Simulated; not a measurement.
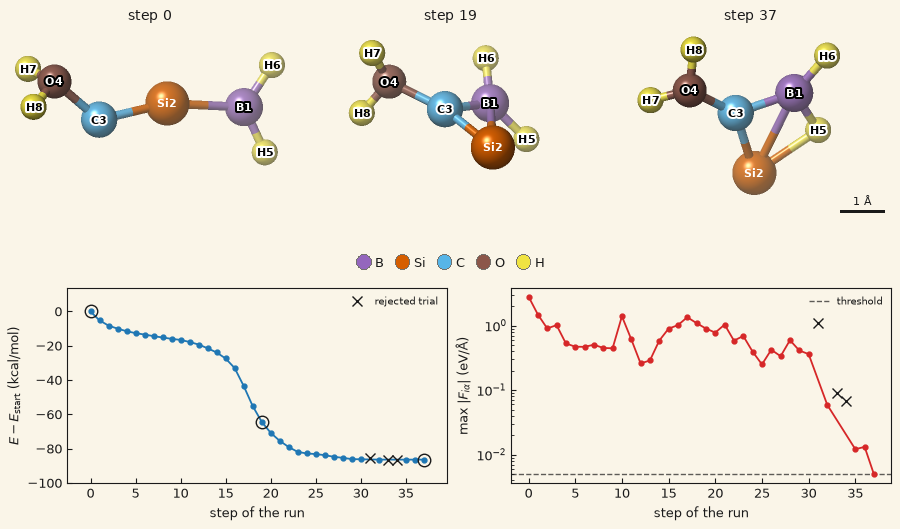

Frames of a relaxation of CH4BOSi (charge +1), marked on the history of the run. The picture is a ball-and-stick view, seen at a tilt.

Level of theory: RKS PBE0-D4/def2-TZVP. Settings: force threshold 0.005 eV/Å; at most 200 steps.

Describe the path.

Answer. After 34 accepted moves (37 points after the start) the energy has fallen by 86.4 kcal/mol. Largest force component: 2.8 eV/Å at the start, 0.0049 eV/Å at the end. The line search rejected the trial steps at points 31, 33, 34 of the run, counted from 0. The atom that moves furthest after the best rigid fit is H8 (2.01 Å). By element the largest moves are H 2.01 Å, Si 1.84 Å, B 1.38 Å, C 0.96 Å, O 0.87 Å. Among the contacts that change: B1–C3 3.599 → 1.436 Å, Si2–H5 2.685 → 1.770 Å, B1–Si2 1.905 → 2.221 Å, B1–H5 1.170 → 1.279 Å. New bonds form: B1–C3 (3.60 → 1.44 Å). Bond angles that change, for instance: B1–Si2–C3 164.9° → 40.2°, Si2–B1–H5 119.7° → 52.8°, Si2–B1–H6 121.2° → 163.9°. Cost: 2.7 min on 2 threads of Intel Xeon Platinum 8259CL @ 2.50GHz, with other jobs on the host. From step 0 to 19: Si and H atoms move most (2.05 Å), energy −64.3 kcal/mol. From step 19 to 37: H atoms move most (1.13 Å), energy −22.1 kcal/mol.

| step | E − E(0), kcal/mol | largest force component, eV/Å | note |
| --- | --- | --- | --- |
| 0 | 0.00 | 2.8084 |  |
| 1 | -5.21 | 1.4796 |  |
| 2 | -8.24 | 0.9031 |  |
| 3 | -10.01 | 1.0161 |  |
| 4 | -11.50 | 0.5283 |  |
| 5 | -12.64 | 0.4707 |  |
| 6 | -13.46 | 0.4680 |  |
| 7 | -14.38 | 0.5050 |  |
| 8 | -15.18 | 0.4501 |  |
| 9 | -15.96 | 0.4446 |  |
| 10 | -16.60 | 1.3932 |  |
| 11 | -17.78 | 0.6139 |  |
| 13 | -21.45 | 0.2881 |  |
| 14 | -23.90 | 0.5851 |  |
| 16 | -32.98 | 1.0150 |  |
| 17 | -43.36 | 1.3480 |  |
| 19 | -64.27 | 0.8993 |  |
| 20 | -70.73 | 0.7781 |  |
| 21 | -75.39 | 1.0358 |  |
| 23 | -81.85 | 0.6900 |  |
| 24 | -82.77 | 0.3944 |  |
| 26 | -83.77 | 0.4221 |  |
| 27 | -84.70 | 0.3350 |  |
| 28 | -85.33 | 0.5939 |  |
| 30 | -86.18 | 0.3614 |  |
| 31 | -85.71 | 1.0808 | rejected |
| 33 | -86.35 | 0.0898 | rejected |
| 34 | -86.35 | 0.0685 | rejected |
| 36 | -86.37 | 0.0132 |  |
| 37 | -86.37 | 0.0049 |  |
